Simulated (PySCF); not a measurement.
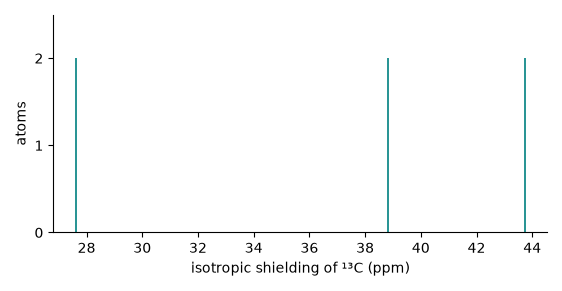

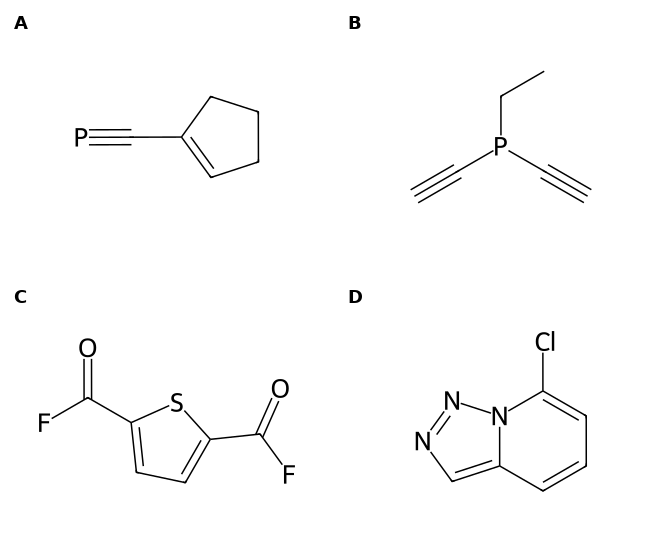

The sticks are computed shieldings of one of the molecules, for one fixed geometry (GFN2-xTB) with near-equal lines merged to their mean. Low shielding means a high chemical shift. Method: GIAO PBE0/pcSseg-1 NMR shielding, non-relativistic, gas phase (PySCF 2.14.0).

Question: Match the spectrum to a structure.

Answer: C, `O=C(F)c1ccc(C(=O)F)s1`. Its 6 C atoms give lines at 27.6 (2 atoms), 38.8 (2 atoms), 43.7 (2 atoms) ppm.

Timing: 4 timed runs behind this (PBE0/pcSseg-1 NMR shielding; inputs of 13 to 14 atoms) needed 55 s to 1.8 min of wall time each, on one thread (processor not recorded).
